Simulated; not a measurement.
# Band gap of ZrSe2 (1T monolayer) from density functionals to GW

Aim: the gap of ZrSe2 (1T monolayer) at several levels of theory on one structure, with the time that each takes.

Main program and level: unnamed code; density functionals, hybrids and G0W0, plane waves, PAW.

In doubt: masses and optical values from hybrid runs of this build are listed as unsure (step 6), which bears on the screening that GW takes from such a start.

## 1. Starting point

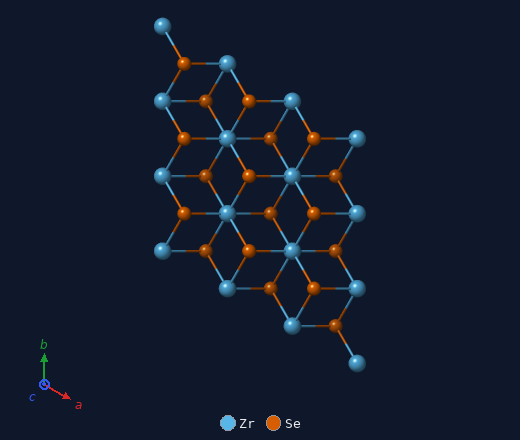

Start, viewed from above; zirconium blue, selenium orange. 3×3×1 cells are drawn. Some periodic images of atoms are drawn too.

The cell holds 3 atoms: 1 Zr and 2 Se. Its edges and angles: a = 3.718 Å, b = 3.718 Å, c = 29.400 Å, α = 90.0°, β = 90.0°, γ = 120.0°. Vacuum lies along c.

The structure was relaxed with LDA. The runs that relaxed it are not among those shown. The default PAW set here is soft_2. Its files were made with PBE. The Coulomb interaction is cut off across the vacuum.

## 2. LDA on the 6×6×1 mesh

The cheap functional maps the bands first; the places of the edges decide which points the dearer methods must see.

This step: DFT, LDA, plane waves, PAW.

Contents of input.yaml:

```yaml
crystal:
  lattice:
    - [3.7181811672, 0.0, 0.0]
    - [-1.8590905836, 3.2200393467, 0.0]
    - [0.0, 0.0, 29.4]
  atoms:
    - { symbol: Zr, position: [0.0, 0.0, 0.5] }
    - { symbol: Se, position: [0.3333333333, 0.6666666667, 0.5531120777] }
    - { symbol: Se, position: [0.6666666667, 0.3333333333, 0.4468879223] }
  periodic: [true, true, false]
kpoints:
  mp_grid: { grid: [6, 6, 1] }
  band_path:
    path:
      - [0, 0, 0]
      - [0.5, 0, 0]
      - [0.3333333333333, 0.3333333333333, 0]
      - [0, 0, 0]
    npoints: 10
hamiltonian:
  xc: lda
scf:
  occupations: { method: fermi_dirac, width: 0.02 }
  n_extra_bands: 5
output:
  eigenvalues: true
  forces: true
  stress: true
  write_density: true
  write_potential: true
  elf: true
  volumetric_format: npy
```

Run with:

```
dft run input.yaml --threads 4 --pin off --max-ram 17510MiB --backend cpu --events-out ev --progress --plain --runs-dir out
```

Numbers of over 12 decimals in the logs are rounded to 6 here.

The program printed:

```text
scf.n_extra_bands = 5 over 22 filled bands (N_el = 44.0): the run solves 27 bands
Engine: dft, aarch64-unknown-linux-gnu
Pseudopotentials: kind: paw
Pseudopotential: Zr, paw, valence charge 12, recommended cutoff 420 eV (normal), Zr.paw
Pseudopotential: Se, paw, valence charge 16, recommended cutoff 420 eV (normal), Se.paw
Functional definition: SPW92
  exchange = slater_x
  correlation = pw_c
Crystal: 3 atoms, lattice volume = 351.997 Å³
Basis set: ecut = 420 eV, 6879 PW (Γ)
Bands: 27, of which v1, the nominal top of the filled ones, is band 22 counted from 1 (21 counted from 0)
Symmetry: 12 space group operations
Space group: P-3m1 (ITA 164), of the structure as read, at distance tolerance 7.1e-5 Å
k-points: 7 of 36
Non-local potential: Zr, projectors of the file, l = 0: 3, l = 1: 2, l = 2: 2, l = 3: 2
Non-local potential: Se, projectors of the file, l = 0: 2, l = 1: 2, l = 2: 3, l = 3: 1
PAW form: soft (Blöchl's): semilocal exchange-correlation on the pseudo side does not see the compensation charge
PAW frozen core: Zr, regenerated for the run's functional, and the local potential with it (the file was generated under x = pbe(κ = 0.804, μ = 0.219515), c = pbe(β = 0.066725))
PAW frozen core: Se, regenerated for the run's functional, and the local potential with it (the file was generated under x = pbe(κ = 0.804, μ = 0.219515), c = pbe(β = 0.066725))
PAW one-centre angular grid: Zr, 590 points (default); XC on 64 Gauss nodes
PAW one-centre angular grid: Se, 590 points (default); XC on 64 Gauss nodes
Initial density: superposition of atomic densities (neutral atoms: chi_scale 0, normalization atom), corrected by the library's trained network
Initial wavefunctions: pseudopotential atomic-orbital guess
Functional: x = slater, c = lda
SCF iter   1: F=—  HF=-14847.832256 eV  |F-HF|=—  |Δ(HF+E_count)|=         —  Δρ=2.12e-3  dr2=5.71e-3  ethr=1.77e-3  ⟨swp⟩=12.1  Hψ=1101  notcnv=0
preconditioner: auto → Resta (q_TF=auto, 1.929 Å⁻¹)  ε∞=2.0  [insulator: Δε(μ)=0.300 eV  Ē_g=7.989 eV  σ=0.020 eV  W_gap=1.00  n_scr=18 (ndim 8)  ℏωp=7.9 eV  f_vac=0.770  D(μ)=0.01/eV (n_scr^D=0)  ε∞_Penn≈2.0  vacuum switching on, ρ_ref=4.6e-3 e/Å³]
SCF iter   2: F=—  HF=-14847.827295 eV  |F-HF|=—  |Δ(HF+E_count)|=   4.96e-3  Δρ=1.08e-3  dr2=1.53e-3  ethr=1.30e-5  ⟨swp⟩=3.7  Hψ=542  notcnv=0  defer=5
SCF iter   3: F=—  HF=-14847.827800 eV  |F-HF|=—  |Δ(HF+E_count)|=   5.05e-4  Δρ=3.42e-4  dr2=1.34e-3  ethr=3.48e-6  ⟨swp⟩=3.3  Hψ=335  notcnv=0  defer=5
SCF iter   4: F=—  HF=-14847.827587 eV  |F-HF|=—  |Δ(HF+E_count)|=   2.12e-4  Δρ=7.82e-5  dr2=2.27e-5  ethr=3.05e-6  ⟨swp⟩=2.7  Hψ=286  notcnv=0  defer=5
SCF iter   5: F=—  HF=-14847.827579 eV  |F-HF|=—  |Δ(HF+E_count)|=   8.82e-6  Δρ=2.25e-5  dr2=1.65e-6  ethr=5.16e-8  ⟨swp⟩=3.3  Hψ=368  notcnv=0  defer=5
SCF iter   6: F=—  HF=-14847.827580 eV  |F-HF|=—  |Δ(HF+E_count)|=   1.48e-6  Δρ=7.45e-6  dr2=2.69e-7  ethr=3.74e-9  ⟨swp⟩=3.0  Hψ=393  notcnv=0  defer=5
SCF iter   7: F=-14847.827580 eV  HF=-14847.827580 eV  |F-HF|=1.40e-7  |Δ(HF+E_count)|=   5.52e-8  Δρ=3.17e-6  dr2=3.06e-8  ethr=2.27e-10  ⟨swp⟩=20.1  Hψ=1856  notcnv=0
SCF 1 converged in 7 iterations: F = -14847.827580 eV  dr2 = 3.06e-8
[...]
NSCF: frozen V_eff on 31 k-points
WARN: The output density's exchange-correlation potential varies sharply where the density is thin. Do not read a vacuum level from v_tot or v_xc, or from such a field of the output density. On a cell that repeats whose density bears no net charge and no dipole along the vacuum's axis use v_es (v_loc + v_h of the components); under efield.dipole_correction with no amplitude use v_es + v_field, which holds any externa [...]
SCF converged after 7 iterations
Free energy (F): -14847.827580 eV
Harris-Foulkes:  -14847.827580 eV  (|F-HF|=1.40e-7)
Internal energy: -14847.827551 eV  (E = F + TS)
E sigma→0 (E₀):  -14847.827565 eV
Entropy (-TS):   -0.000030 eV (-0.010 meV/atom)
Fermi energy:    -5.537419 eV
--- Per-component energies (eV) ---
  E_band       = -1534.431128
  E_kinetic    = 573.972903
  E_local      = -89234.670275  (includes V_loc(G=0)·N_el)
  E_nonlocal   = -1096.941116
  E_hartree    = 44133.392898
  E_xc         = -369.146339
  E_vxc        = -389.468504  (∫ρ·V_xc dr)
  E_paw        = -6501.641108  (= ΣΔE_a)
  E_vpaw       = 345.871142  (= ΣTr[D̂ρ^β])
  E_aug_tail   = -0.001186  (compensation charges beyond the density's cutoff)
  E_ewald      = 37642.401547
  E_core_change = 4.805125  (= ΣΔE_core)
  E_smearing   = -0.000030  (= −TS)
  E_closure    = 0.000000  (closes the sum)
  Σ components = -14847.827580   (vs F -14847.827580, Δ=0.00e0)
--- Forces (eV/Å), atoms counted from 1 ---
  atom   1  Zr    -0.00000000    -0.00000000     0.00000000
  atom   2  Se     0.00000000     0.00000000     0.00520530
  atom   3  Se    -0.00000000    -0.00000000    -0.00520530
  max |Σ_I F_I| component: 1.05e-30 eV/Å
--- 2D stress c σ (N/m, compression-positive) ---
        0.028125       0.000000       0.000000
        0.000000       0.028125       0.000000
        0.000000       0.000000       0.000000
  P = ½ c Tr σ = 0.0281 N/m
--- Band table (eV; the first three rows and the last of 7) ---
  k-point 0: bands = [... 18 lower, -8.3528, -6.9953, -5.6800, -5.6800, -4.6805, -4.6805, -4.0821, -1.1810, ... 1 higher]
  k-point 1: bands = [... 18 lower, -8.2249, -7.4274, -6.4983, -6.4255, -4.7278, -3.8510, -3.5614, -2.0403, ... 1 higher]
  k-point 2: bands = [... 18 lower, -8.5908, -8.1906, -6.9450, -6.8229, -5.2015, -3.2406, -2.9847, -1.3319, ... 1 higher]
  k-point 6: bands = [... 18 lower, -9.3423, -7.9467, -7.9467, -7.8032, -3.8801, -3.2685, -3.2685, -1.1541, ... 1 higher]
```

It took 3.6 s on 4 threads of Arm Neoverse V1, shared host; peak memory 0.63 GiB.

This step gave:

- filled bands: 22
- gap: 0.2934 eV
- valence top at: Γ
- conduction bottom at: M
- least direct gap: 0.9996 eV
- cell height: 29.4 Å
- thickness between outer atoms: 3.123 Å
- ionisation potential (top face): 5.680 eV
- electron affinity (top face): 5.387 eV

The gap is indirect, with the least direct gap 0.71 eV higher.

## 3. LDA+SOC on the 6×6×1 mesh

Spin-orbit coupling can split or shift the edges; a non-collinear run measures by how much.

This step: DFT, LDA with spin-orbit coupling, plane waves, PAW.

input.yaml, the sections that differ from step 2:

```yaml
kpoints:
  mp_grid: { grid: [6, 6, 1] }
  band_path:
    path: [[0.0, 0.0, 0.0], [0.5, 0.0, 0.0], [0.3333333333, 0.3333333333, 0.0]]
    npoints: 1
scf:
  occupations: { method: fermi_dirac, width: 0.02 }
  n_extra_bands: 10
magnetization:
  noncollinear: true
  spin_orbit: true
output:
  eigenvalues: true
  forces: true
  stress: true
# crystal, hamiltonian: as in step 2
```

The program printed:

```text
[...]
non-collinear run that drives no moment, with spin-orbit: no starting moment large enough to seed its density (crystal.atoms[].spin), no starting occupations that ask for one, no magnetisation constraint and no magnetic field, so the semilocal B_xc is pinned to zero
Crystal: 3 atoms, lattice volume = 351.997 Å³
Basis set: ecut = 420 eV, 6879 PW (Γ)
Bands: 54, of which v1, the nominal top of the filled ones, is band 44 counted from 1 (43 counted from 0)
Symmetry: 12 space group operations + 12 with time reversal
[...]
k-points: 7 of 36
Projection manifold: j_resolved (fully-relativistic pseudo-atomic orbitals)
[...]
Fermi energy:    -5.459255 eV
[...]
--- Forces (eV/Å), atoms counted from 1 ---
  atom   1  Zr     0.00000000    -0.00000000     0.00000000
  atom   2  Se     0.00000000     0.00000000     0.01176047
  atom   3  Se    -0.00000000    -0.00000000    -0.01176047
  max |Σ_I F_I| component: 9.25e-18 eV/Å
--- 2D stress c σ (N/m, compression-positive) ---
        0.010579      -0.000000       0.000000
       -0.000000       0.010579       0.000000
        0.000000       0.000000       0.000000
  P = ½ c Tr σ = 0.0106 N/m
--- Band table (eV; the first three rows and the last of 7) ---
  k-point 0: bands = [... 40 lower, -5.8179, -5.8179, -5.5138, -5.5138, -4.6819, -4.6819, -4.6720, -4.6720, ... 6 higher]
  k-point 1: bands = [... 40 lower, -6.5663, -6.5663, -6.3377, -6.3377, -4.7233, -4.7233, -3.8501, -3.8501, ... 6 higher]
  k-point 2: bands = [... 40 lower, -7.0206, -7.0206, -6.7457, -6.7457, -5.1964, -5.1964, -3.2405, -3.2405, ... 6 higher]
  k-point 6: bands = [... 40 lower, -7.9410, -7.9410, -7.7720, -7.7720, -3.8763, -3.8763, -3.3102, -3.3102, ... 6 higher]
[key lines of the parts left out:]
SCF converged after 9 iterations
Magnetization: |M| = 0.0000 μB,  M = (+0.0000, +0.0000, +0.0000) μB
Free energy (F): -14848.960577 eV
```

It took 12 s on 4 threads; peak memory 1.4 GiB.

This step gave:

```yaml
gap: 0.1319 eV
valence_top_at: Γ
conduction_bottom_at: M
least_direct_gap: 0.8319 eV
cell_height: 29.4 Å
thickness_between_outer_atoms: 3.123 Å
ionisation_potential_top_face: 5.514 eV
electron_affinity_top_face: 5.382 eV
```

The gap stands −0.16 eV against LDA.

## 4. HSE06 on the 6×6×1 mesh

The screened hybrid is the usual rung above semilocal functionals: a quarter of exact exchange, cut off beyond a few ångström.

This step: DFT, HSE06, plane waves, PAW.

input.yaml, the sections that differ from step 3:

```yaml
hamiltonian:
  xc: hse06
scf:
  occupations: { method: fixed }
  n_extra_bands: 5
output:
  eigenvalues: true
# crystal, kpoints: as in step 3
# magnetization: removed
```

The program printed:

```text
[...]
davidson cushion auto → on  (no smearing: the cushion is to keep the highest requested band from converging to the state above it; pin scf.eigensolver.cushion to override)
Crystal: 3 atoms, lattice volume = 351.997 Å³
Basis set: ecut = 420 eV, 6879 PW (Γ)
Bands: 27, of which v1, the nominal top of the filled ones, is band 22 counted from 1 (21 counted from 0)
[... 1 set-up line as in the run before ...]
[...]
k-points: 7 of 36
[...]
k-point 0: bands = [... 18 lower, -8.9900, -7.4023, -6.0085, -6.0085, -4.1782, -4.1782, -3.4775, -0.6776, ... 1 higher]
  k-point 1: bands = [... 18 lower, -8.8608, -7.8418, -6.9009, -6.7557, -4.2409, -3.3076, -2.9527, -1.5095, ... 1 higher]
  k-point 2: bands = [... 18 lower, -9.2007, -8.8207, -7.4055, -7.2698, -4.7672, -2.5658, -2.2803, -0.7475, ... 1 higher]
  k-point 6: bands = [... 18 lower, -10.0438, -8.5318, -8.5318, -8.4016, -3.2483, -2.6094, -2.6094, -0.5830, ... 1 higher]
  the weakly bound empty levels are not read free of the cell's end (exact_exchange)
[key lines of the parts left out:]
Free energy (F): -15131.613956 eV
Fermi energy:    -6.008490 eV
```

Elapsed: 69 s, on 4 threads; peak memory 5 GiB.

This step gave:

```
gap                             : 1.023 eV
valence top at                  : Γ
conduction bottom at            : M
least direct gap                : 1.830 eV
ionisation potential (top face) : 6.008 eV
electron affinity (top face)    : 4.985 eV
```

The gap stands +0.73 eV against LDA.

## 5. G0W0@LDA, 6×6×1 mesh, 418 empty bands, screening to 65 eV

Now the one-shot GW correction: screening in the RPA, then the self-energy of the levels asked for.

This step: G0W0 on LDA, plane waves, PAW.

input.yaml: that of step 4 with these lines changed.

```diff
@@ -12,11 +12,12 @@
   mp_grid: { grid: [6, 6, 1] }
-  band_path:
-    path: [[0.0, 0.0, 0.0], [0.5, 0.0, 0.0], [0.3333333333, 0.3333333333, 0.0]]
-    npoints: 1
 hamiltonian:
-  xc: hse06
+  xc: lda
 scf:
   occupations: { method: fixed }
-  n_extra_bands: 5
-output:
-  eigenvalues: true
+  convergence: { dr2_threshold: 1.0e-10 }
+gw:
+  n_empty_bands: 418
+  ecut_chi: 65.0
+  qp_bands: [v2, c2]
+  qp_kpoints: band_edges
+  screening: { model: contour_deformation }
```

The program printed:

```text
[...]
Crystal: 3 atoms, lattice volume = 351.997 Å³
Basis set: ecut = 420 eV, 6879 PW (Γ)
Bands: 27, of which v1, the nominal top of the filled ones, is band 22 counted from 1 (21 counted from 0)
[... 1 set-up line as in the run before ...]
[...]
k-points: 7 of 36
[...]
1    24     -3.8513   -11.2758    -4.8514   -16.8491  0.6584    -3.0676    -3.1295  root
[...]
5    21     -7.8859   -17.1877     2.1670   -14.8853  0.6488    -8.0224    -8.0213  root
     5    22     -7.2658   -17.2840     2.1912   -14.9056  0.6555    -7.4563    -7.4530  root
     5    23     -4.4895   -10.5365    -4.4632   -15.6687  0.6686    -3.7712    -3.8204  root
     5    24     -3.3405   -10.5573    -5.4352   -16.7438  0.6503    -2.5211    -2.5892  root
[key lines of the parts left out:]
SCF converged after 10 iterations
Free energy (F): -14847.827577 eV
Fermi energy:    -5.680287 eV
```

Wall time 2.3 min (4 threads); peak memory 2.6 GiB.

Numbers from this step:

```
bands summed                                 : 440
plane waves in the screening matrix          : 465
G0W0 gap on the mesh                         : 1.020 eV
k of the valence top                         : 0, 0, 0
k of the conduction bottom                   : 0, -0.5, 0
starting gap on the mesh                     : 0.2933 eV
least direct G0W0 gap on the computed points : 1.831 eV
```

The gap on the mesh goes from 0.29 eV to 1.02 eV, a correction of +0.73 eV. Between the two edge states, bare exchange in place of the xc potential would open the gap by 6.14 eV, and correlation takes back 5.41 eV.

## 6. G0W0@HSE06, 6×6×1 mesh, 194 empty bands, screening to 39 eV

The same correction from a different start measures what one shot leaves open. Bands and cutoff are not those of the step before, so part of the change comes from them.

This step: G0W0 on HSE06, plane waves, PAW.

input.yaml: that of step 5 with these lines changed.

```diff
@@ -13,9 +13,8 @@
 hamiltonian:
-  xc: lda
+  xc: hse06
 scf:
   occupations: { method: fixed }
-  convergence: { dr2_threshold: 1.0e-10 }
 gw:
-  n_empty_bands: 418
-  ecut_chi: 65.0
+  n_empty_bands: 194
+  ecut_chi: 39
   qp_bands: [v2, c2]
```

The program printed:

```text
[...]
Crystal: 3 atoms, lattice volume = 351.997 Å³
Basis set: ecut = 420 eV, 6879 PW (Γ)
Bands: 27, of which v1, the nominal top of the filled ones, is band 22 counted from 1 (21 counted from 0)
[... 1 set-up line as in the run before ...]
[...]
k-points: 7 of 36
[...]
SCF iter   1: F=—  HF=-15125.974206 eV  |F-HF|=—  |Δ(HF+E_count)|=         —  Δρ=6.77e-4  dr2=4.06e-3  ethr=1.77e-3  ⟨swp⟩=7.7  Hψ=810  notcnv=0
[...]
1    23     -4.2409    -9.9641    -3.9547   -14.5839  0.7432    -3.5584    -3.5758  root
     1    24     -3.3076   -10.6815    -4.2609   -15.6322  0.7282    -2.5964    -2.6178  root
[...]
5    21     -8.4285   -17.2406     2.1876   -15.1860  0.7211    -8.2960    -8.2955  root
     5    22     -7.7790   -17.3090     2.1847   -15.2294  0.7320    -7.6744    -7.6739  root
     5    23     -4.0131    -9.9963    -3.8609   -14.5011  0.7396    -3.3521    -3.3692  root
     5    24     -2.6952   -10.1576    -4.5990   -15.4110  0.7196    -2.0225    -2.0408  root
[key lines of the parts left out:]
Free energy (F): -15131.613956 eV
Fermi energy:    -6.008490 eV
```

It took 4.1 min on 4 threads; peak memory 8.4 GiB; 15 min of CPU time.

Numbers from this step:

```yaml
bands_summed: 216
plane_waves_in_the_screening_matrix: 167
g0w0_gap_on_the_mesh: 1.461 eV
k_of_the_valence_top: 0, 0, 0
k_of_the_conduction_bottom: 0, -0.5, 0
starting_gap_on_the_mesh: 1.023 eV
least_direct_g0w0_gap_on_the_computed_points: 2.328 eV
```

Against the run with 6×6×1 mesh, 418 empty bands, screening to 65 eV on LDA, the gap moves by +0.44 eV, while the start moved by +0.73 eV.

## 7. All levels together

Times are wall times on 4 threads of Arm Neoverse V1, shared host, good to a factor of about two. G0W0 rows are gaps on the mesh, lowered by the amount that the mesh misses the start's edges, a rough step that assumes the same correction there, and left as they are where G0W0 moved an edge. Each GW time includes its own self-consistent start, and the row with a band path holds that path's cost.

```csv
level,mesh,"empty bands, cutoff",gap (eV),least direct gap (eV),time
LDA,6×6×1,-,0.29,1.00,3.6 s
LDA+SOC,6×6×1,-,0.13,0.83,12 s
HSE06,6×6×1,-,1.02,1.83,69 s
G0W0@LDA,6×6×1,"418, 65 eV",1.02,-,2.3 min
G0W0@HSE06,6×6×1,"194, 39 eV",1.46,-,4.1 min
```

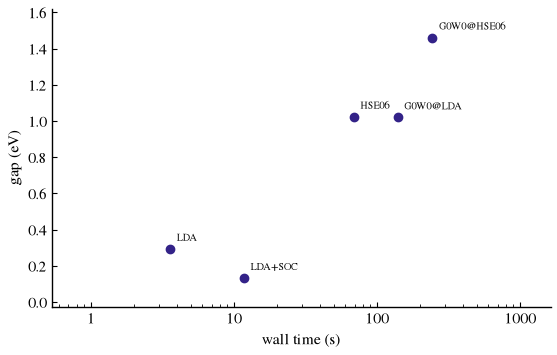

Gap against wall time for each level.

## 8. Outcome

| Property | Result |
| --- | --- |
| LDA | 0.29 eV |
| LDA+SOC | 0.13 eV |
| HSE06 | 1.02 eV |
| G0W0@LDA | 1.02 eV (440 bands) |
| G0W0@HSE06 | 1.46 eV (216 bands) |
| how G0W0 is read | gap on the mesh, lowered by the amount that the mesh misses the start's edges, a rough step that assumes the same correction there |
| known limits | not at the basis limit; coarse mesh for a sheet; no spin-orbit coupling |

In words: The lowest rung within 0.25 eV of G0W0@LDA is HSE06 (1.02 eV), though that yardstick moves with the start of G0W0. Of the functionals, HSE06 lies nearest G0W0@LDA (+0.004 eV), at 0.49 times its time. The G0W0 values span 0.44 eV over their starting points, which themselves span 0.73 eV; the highest and lowest are at different counts of bands, so the spread is not like for like. Spin-orbit coupling changes the LDA gap by −0.16 eV; only rows marked SOC hold it. The G0W0 rows differ in bands and cutoff, so their differences hold a basis part of either sign. Bands and cutoff are finite, so the gap is not at the basis limit. The miss can reach some tenths of an eV and take either sign; the mesh is an error of its own. Mesh or cutoff lie under what a gap needs, so these runs test behaviour and cost; their gaps are not to be quoted. The mesh in the plane is coarse for a sheet; gap and any exciton binding can still move on denser ones.

[Paths, hosts, dates, memory and timing lines, banners, echoed tables and standing remarks are left out of the program output.]

[Logs are printed without paths, hosts, clocks, repeated set-up lines and the standing remarks that a program may print on its own settings, such as how far it seeks lower states.]

[Runs of the session that timed out or met a known fault of the program may be left out.]

[Cells called generated may have been cut or substituted from an entry of the Crystallography Open Database or the Materials Project.]

[Hosts, paths, dates, database ids (printed as entryN), source tags and the programs' standing remarks are cut or masked in the printed files.]
